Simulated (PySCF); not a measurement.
| atom | x (Å) | y (Å) | z (Å) |
| --- | --- | --- | --- |
| N | -2.5834 | 1.0181 | 1.3155 |
| C | -1.9579 | 0.2033 | 0.8094 |
| Si | -0.9216 | -1.1094 | -0.0247 |
| C | 0.5511 | -0.1690 | -0.8056 |
| C | 1.1038 | 0.8805 | 0.1224 |
| Cl | 1.5110 | 0.1620 | 1.6990 |
| Cl | 2.5679 | 1.6458 | -0.5592 |
| H | -1.7384 | -1.6826 | -1.0960 |
| H | -0.5148 | -2.0779 | 0.9872 |
| H | 0.2514 | 0.3213 | -1.7335 |
| H | 1.3413 | -0.8760 | -1.0602 |
| H | 0.3907 | 1.6832 | 0.3196 |

Geometry: GFN2-xTB.

Level of theory: PBE0/pcSseg-1, SCF density, gas phase, non-relativistic (PySCF 2.14.0).

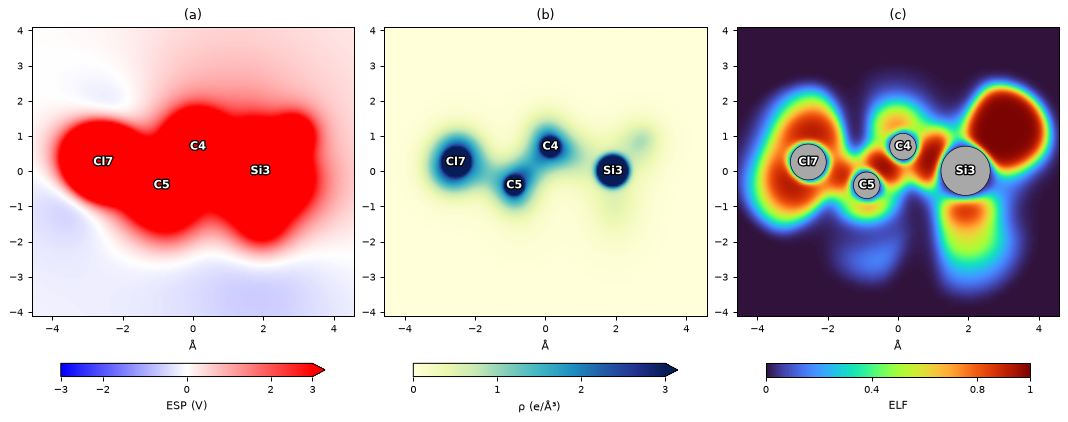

C₃H₅Cl₂NSi. (a) molecular electrostatic potential; (b) total electron density; (c) ELF on the plane of atoms C4, C5 and Cl7. Grey discs cover the atomic cores in the ELF map.

Interpret the plot.

Answer.
- Atoms in the plane: Si, C and Cl.
- C–C (1.51 Å): ρ at the midpoint is about 1.7 e/Å³; the ELF peaks at about 0.95 between the atoms; a shared electron pair.
- C–Cl (1.79 Å): ρ at the midpoint is about 1.3 e/Å³; the ELF peaks at about 0.90 between the atoms; a shared electron pair.
- C–Si (1.91 Å): the density is about 0.9 e/Å³ at the midpoint; the ELF peaks at about 0.95 between the atoms (localised, covalent bonding).
- The ELF also peaks beside Cl7, away from the bonds: lone-pair regions.
- Outside the dense part of the molecule the potential is most negative (−0.6 V) near N1, which lies off the plane.

Cost: the PBE0/pcSseg-1 NMR shielding run behind this (12 atoms in its input) needed 50 s on one thread of Arm Neoverse N1, with a peak memory of 0.74 GiB. The host was shared with other jobs, which can slow a run.
